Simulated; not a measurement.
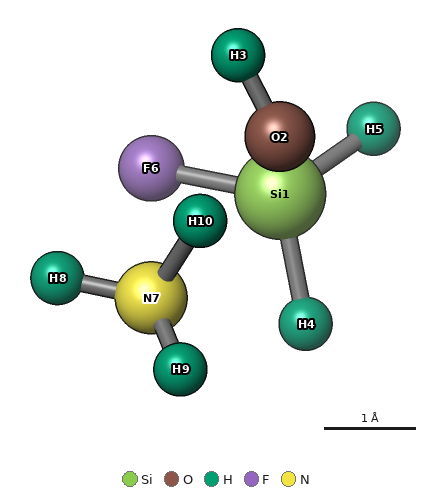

The structure as given in the input (ball-and-stick view, seen at a tilt; atoms are numbered from 1 in the order of the input). Bond lengths as drawn: F–Si 1.59 Å, H–N 1.06 to 1.31 Å, H–O 1.01 Å and H–Si 1.46 Å.

## SiNH6OF: geometry relaxation (part 1 of 2)

The run: geometry relaxation of SiNH6OF. Method and program: RHF/def2-SVP.

The input holds or restrains some coordinates. It belongs to a series of runs on one base structure; here: pulled along the bonds that form and break, towards end B. Figures and captions count atoms from 1; the log counts them from 0 in places.

The input
```yaml
crystal:
  periodic: [false, false, false]
  atoms:
    - { symbol: Si, position_ang: [0.0, 0.0, 0.0] }
    - { symbol: O, position_ang: [0.0, 0.0, 2.03] }
    - { symbol: H, position_ang: [-0.9095, -0.2814, 2.3671] }
    - { symbol: H, position_ang: [1.3768, 0.0, -0.4862] }
    - { symbol: H, position_ang: [-0.6877, 1.1914, -0.4862] }
    - { symbol: F, position_ang: [-0.7489, -1.2974, -0.5295] }
    - { symbol: "N", position_ang: [1.1065, -1.6802, 0.6685] }
    - { symbol: H, position_ang: [0.6674, -2.6449, 0.6516] }
    - { symbol: H, position_ang: [2.0989, -1.5558, 1.0196] }
    - { symbol: H, position_ang: [0.6843, -1.0392, 1.7311] }
basis:
  gaussian: { orbitals: def2-SVP }
hamiltonian:
  xc: hf
relax:
  f_tol: 0.15
  max_steps: 25
  restrain:
    - { distance: [0, 6], at: 1.82, k: 30.0 }
    - { distance: [9, 1], at: 1.01, k: 30.0 }
    - { distance: [0, 1], at: 2.88, k: 30.0 }
    - { distance: [9, 6], at: 2.26, k: 30.0 }
```

Hardware: 1 thread of Arm Neoverse V2, 24 GiB of memory available, shared host.

Command:
```bash
dft run input.yaml --threads 1 --pin off --max-ram 2048MiB --backend cpu --events-out ev --progress --plain --runs-dir out
```

Log
```
The last accepted step is kept in [file] (removed where the run ends without a failure and the disk answers)
Engine: dft, aarch64-unknown-linux-gnu
Functional definition: HF
  exchange = exact_x
  correlation = 0
941 factors; integrals over basis functions are off by at most 4.0e-4 eV
mean field evaluation 1: about -14169.0904 eV, gradient 4.3e1 eV
mean field evaluation 2: about -14169.1341 eV, gradient 4.3e1 eV
mean field evaluation 4: about -14172.9393 eV, gradient 2.8e0 eV
mean field evaluation 8: about -14172.9731 eV, gradient 8.7e-2 eV
mean field -14172.97314584 eV, -520.8471563235 hartree, gradient 1.4e-5 eV, S^2 0.000000; 0 other end points of the search recorded, 0 dependent functions left out
the calculation of the forces begins
reference -14172.97314584 eV, -520.8471563235 hartree; 22, 22 occupied and 68, 68 virtual orbitals, 941 factors
relax step   1: F+E_penalty+E_count = -14172.97314584 eV  Δ(F+E_penalty+E_count) = +0.000e0 eV  max|allowed force component| = 5.011e0 eV/Å  E_restraint = 26.79219736 eV  max|allowed force component, restraints' pulls added| = 2.259e1 eV/Å  Δτ_max = 0.0000 Å  (35 SCF iters, accepted)
  distance Si 0 - N 6 = 2.1200 Å
  distance H 9 - O 1 = 1.2797 Å
  distance Si 0 - O 1 = 2.0300 Å
  distance H 9 - N 6 = 1.3108 Å
these checks for a lower state are left out or cut short: starts, cluster_reference, orbital_swaps, neighbouring_geometries, increment
941 factors; integrals over basis functions are off by at most 4.1e-4 eV
mean field evaluation 16: about -14172.5726 eV, gradient 4.0e-1 eV
mean field -14172.57290627 eV, -520.8324477906 hartree, gradient 2.8e-5 eV, S^2 0.000000; 0 other end points of the search recorded, 0 dependent functions left out
[... from here on the field's lines of each further geometry are left out, up to the last ...]
relax step   2: F+E_penalty+E_count = -14172.57290627 eV  Δ(F+E_penalty+E_count) = +4.002e-1 eV  max|allowed force component| = 3.126e0 eV/Å  E_restraint = 12.23995952 eV  max|allowed force component, restraints' pulls added| = 1.710e1 eV/Å  Δτ_max = 0.1947 Å  (41 SCF iters, accepted)
relax step   3: F+E_penalty+E_count = -14173.06774164 eV  Δ(F+E_penalty+E_count) = -4.948e-1 eV  max|allowed force component| = 2.861e0 eV/Å  E_restraint = 3.95211970 eV  max|allowed force component, restraints' pulls added| = 9.362e0 eV/Å  Δτ_max = 0.1948 Å  (33 SCF iters, accepted)
relax step   4: F+E_penalty+E_count = -14174.19674564 eV  Δ(F+E_penalty+E_count) = -1.129e0 eV  max|allowed force component| = 2.339e0 eV/Å  E_restraint = 0.37985115 eV  max|allowed force component, restraints' pulls added| = 3.705e0 eV/Å  Δτ_max = 0.1944 Å  (32 SCF iters, accepted)
relax step   5: F+E_penalty+E_count = -14175.09517514 eV  Δ(F+E_penalty+E_count) = -8.984e-1 eV  max|allowed force component| = 1.939e0 eV/Å  E_restraint = 0.06290518 eV  max|allowed force component, restraints' pulls added| = 2.414e0 eV/Å  Δτ_max = 0.1947 Å  (31 SCF iters, accepted)
relax step   6: F+E_penalty+E_count = -14175.65699898 eV  Δ(F+E_penalty+E_count) = -5.618e-1 eV  max|allowed force component| = 2.553e0 eV/Å  E_restraint = 0.02468969 eV  max|allowed force component, restraints' pulls added| = 2.221e0 eV/Å  Δτ_max = 0.1954 Å  (30 SCF iters, accepted)
relax step   7: F+E_penalty+E_count = -14176.07106592 eV  Δ(F+E_penalty+E_count) = -4.141e-1 eV  max|allowed force component| = 2.226e0 eV/Å  E_restraint = 0.04872445 eV  max|allowed force component, restraints' pulls added| = 1.665e0 eV/Å  Δτ_max = 0.1950 Å  (32 SCF iters, accepted)
relax step   8: F+E_penalty+E_count = -14176.30013078 eV  Δ(F+E_penalty+E_count) = -2.291e-1 eV  max|allowed force component| = 1.558e0 eV/Å  E_restraint = 0.06261960 eV  max|allowed force component, restraints' pulls added| = 7.897e-1 eV/Å  Δτ_max = 0.1997 Å  (32 SCF iters, accepted)
relax step   9: F+E_penalty+E_count = -14176.39642207 eV  Δ(F+E_penalty+E_count) = -9.629e-2 eV  max|allowed force component| = 1.172e0 eV/Å  E_restraint = 0.07073009 eV  max|allowed force component, restraints' pulls added| = 1.988e-1 eV/Å  Δτ_max = 0.2000 Å  (30 SCF iters, accepted)
relax step  10: F+E_penalty+E_count = -14176.44189254 eV  Δ(F+E_penalty+E_count) = -4.547e-2 eV  max|allowed force component| = 1.262e0 eV/Å  E_restraint = 0.06208318 eV  max|allowed force component, restraints' pulls added| = 9.685e-1 eV/Å  Δτ_max = 0.1960 Å  (30 SCF iters, accepted)
relax step  11: F+E_penalty+E_count = -14176.52850039 eV  Δ(F+E_penalty+E_count) = -8.661e-2 eV  max|allowed force component| = 1.344e0 eV/Å  E_restraint = 0.05631819 eV  max|allowed force component, restraints' pulls added| = 7.895e-1 eV/Å  Δτ_max = 0.1933 Å  (32 SCF iters, accepted)
relax step  12: F+E_penalty+E_count = -14176.63168679 eV  Δ(F+E_penalty+E_count) = -1.032e-1 eV  max|allowed force component| = 1.398e0 eV/Å  E_restraint = 0.05144427 eV  max|allowed force component, restraints' pulls added| = 4.554e-1 eV/Å  Δτ_max = 0.1950 Å  (31 SCF iters, accepted)
relax step  13: F+E_penalty+E_count = -14176.72608165 eV  Δ(F+E_penalty+E_count) = -9.439e-2 eV  max|allowed force component| = 1.298e0 eV/Å  E_restraint = 0.04731831 eV  max|allowed force component, restraints' pulls added| = 2.919e-1 eV/Å  Δτ_max = 0.2000 Å  (31 SCF iters, accepted)
relax step  14: F+E_penalty+E_count = -14176.78199461 eV  Δ(F+E_penalty+E_count) = -5.591e-2 eV  max|allowed force component| = 1.248e0 eV/Å  E_restraint = 0.04769327 eV  max|allowed force component, restraints' pulls added| = 2.246e-1 eV/Å  Δτ_max = 0.2000 Å  (31 SCF iters, accepted)
relax step  15: F+E_penalty+E_count = -14176.81007843 eV  Δ(F+E_penalty+E_count) = -2.808e-2 eV  max|allowed force component| = 1.139e0 eV/Å  E_restraint = 0.04546217 eV  max|allowed force component, restraints' pulls added| = 1.859e-1 eV/Å  Δτ_max = 0.1992 Å  (30 SCF iters, accepted)
the calculation of the forces begins
reference -14176.82373530 eV, -520.9886628761 hartree; 22, 22 occupied and 68, 68 virtual orbitals, 942 factors
relax step  16: F+E_penalty+E_count = -14176.82373530 eV  Δ(F+E_penalty+E_count) = -1.366e-2 eV  max|allowed force component| = 1.005e0 eV/Å  E_restraint = 0.05043422 eV  max|allowed force component, restraints' pulls added| = 1.494e-1 eV/Å  Δτ_max = 0.1875 Å  (29 SCF iters, accepted)
  distance Si 0 - N 6 = 1.7794 Å
  distance H 9 - O 1 = 0.9692 Å
  distance Si 0 - O 1 = 2.8869 Å
  distance H 9 - N 6 = 2.2579 Å
942 factors; integrals over basis functions are off by at most 5.0e-4 eV
mean field evaluation 128: about -14176.8236 eV, gradient 2.0e-1 eV
```

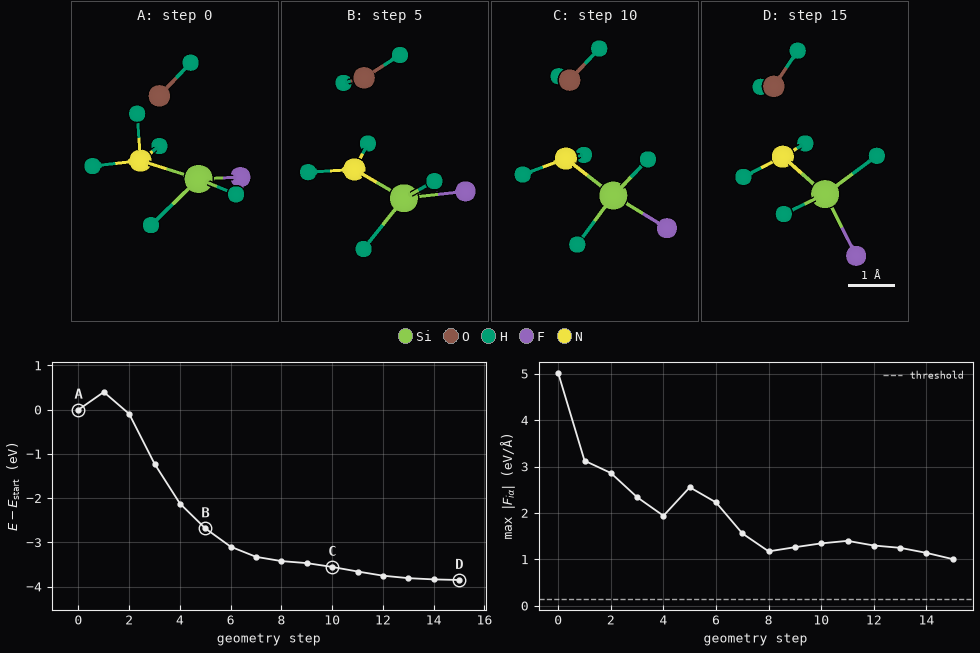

Frames of the restrained relaxation (ball-and-stick view, seen at a tilt) above the curves, on which the letters mark them (the first geometry is step 0 here and step 1 in the log).

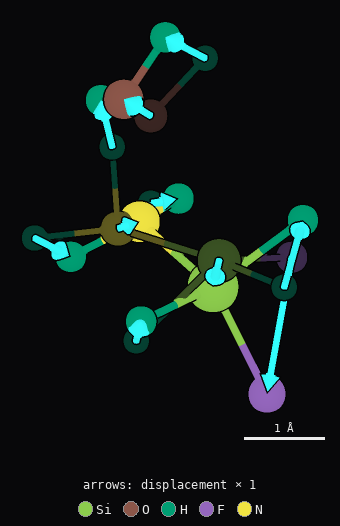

Start (faint) and end (solid) with the displacements as teal arrows, at true length (ball-and-stick view, seen at a tilt). The two geometries are laid on each other by the best rigid fit. F6 moves most after the best rigid fit: 1.76 Å. Largest moves by element: F 1.76 Å, H 1.55 Å, Si 0.63 Å, O 0.58 Å, N 0.33 Å. Among the contacts that change: N7–H10 1.311 → 2.258 Å, Si1–N7 2.120 → 1.779 Å, O2–H10 1.280 → 0.969 Å, O2–H3 1.010 → 0.944 Å. New bonds form: O2–H10 (1.28 → 0.97 Å). Among the angles that change: H5–Si1–N7 176.6° → 109.8°, H4–Si1–N7 67.2° → 109.9°, F6–Si1–N7 72.8° → 109.8°. Over 15 geometry steps the energy falls by 3.851 eV. The largest force component goes from 5 to 1 eV/Å. (Atoms are counted from 1 in the order of the input.)

```
mean field -14176.82373530 eV, -520.9886628761 hartree, gradient 2.6e-5 eV, S^2 0.000000; 1 other end points of the search recorded, 0 dependent functions left out
the calculation of the forces begins
reference -14176.82373530 eV, -520.9886628761 hartree; 22, 22 occupied and 68, 68 virtual orbitals, 942 factors
Total energy: -14176.82373530 eV, -520.9886628761 hartree
Atom 0 at     0.186614    -0.530111    -0.341336 Å, force     0.354667    -0.966892     0.506501 eV/Å
Atom 1 at     0.210314     0.452392     2.373079 Å, force     0.567391    -0.907239     0.115217 eV/Å
Atom 2 at    -0.569397     0.412302     2.903499 Å, force    -0.056846    -0.052799     0.051193 eV/Å
Atom 3 at     1.052465     0.647093    -0.296618 Å, force     0.044354    -0.019724    -0.006105 eV/Å
Atom 4 at    -1.212537    -0.323129     0.041716 Å, force    -0.017661    -0.021728    -0.004352 eV/Å
Atom 5 at     0.124838    -0.979866    -1.897813 Å, force     0.032775    -0.008066     0.007089 eV/Å
Atom 6 at     0.892481    -1.839306     0.635482 Å, force    -0.406129     0.973637    -0.649183 eV/Å
Atom 7 at     0.431236    -2.731874     0.636632 Å, force    -0.022512     0.047798    -0.027553 eV/Å
Atom 8 at     1.881990    -1.975627     0.530397 Å, force     0.014507    -0.049944     0.001254 eV/Å
Atom 9 at     0.589796    -0.439375     2.380961 Å, force    -0.510547     1.004958     0.005938 eV/Å
Dipole moment:    -0.037996    -0.396919     0.459305 e Å
```

Trajectory as extended XYZ (Å, eV, eV/Å), 16 frames, from step=1 to step=16
```
10
Properties=species:S:1:pos:R:3:forces:R:3 step=1 energy=-14172.97315
Si    0.0000    0.0000    0.0000    3.2237  -1.8208   2.0501
O     0.0000    0.0000    2.0300   -3.5039   0.1681  -1.7380
H    -0.9095   -0.2814    2.3671    2.6089   0.9893  -0.7907
H     1.3768    0.0000   -0.4862   -0.0609   2.0564  -0.5599
H    -0.6877    1.1914   -0.4862   -0.7920   0.0875   0.5609
F    -0.7489   -1.2974   -0.5295   -2.8457   0.4243  -1.0622
N     1.1065   -1.6802    0.6685    0.8959  -0.4618   5.0109
H     0.6674   -2.6449    0.6516    1.7733   1.7675   0.2659
H     2.0989   -1.5558    1.0196   -1.5782  -1.4426  -1.3507
H     0.6843   -1.0392    1.7311    0.2788  -1.7679  -2.3865
10
Properties=species:S:1:pos:R:3:forces:R:3 step=2 energy=-14172.57291
Si    0.0735   -0.0694   -0.1169    1.9774  -2.4222   1.8688
O    -0.0012   -0.0054    2.1889    0.2720  -2.1889  -2.4489
H    -0.9112   -0.2781    2.3760    1.0634   0.1780   0.1310
H     1.4063    0.0263   -0.5153    1.3395   2.1384  -1.3142
H    -0.6901    1.1772   -0.4748   -0.1822  -0.6981   0.8296
F    -0.7987   -1.3127   -0.5623   -2.6936   0.4008  -1.2573
N     1.1342   -1.6966    0.5505    0.2759   0.3665   3.1260
H     0.6888   -2.6330    0.6489    1.2048   1.2361   0.0643
H     2.0818   -1.5779    0.9942   -1.5027  -0.9461  -1.1116
H     0.6043   -0.9379    1.8769   -1.7544   1.9355   0.1124
```

The run behind this (10 atoms in its input) took 28 s of wall time on one thread of Arm Neoverse V2. The machine was shared, so the time is rough. The program was a development build.
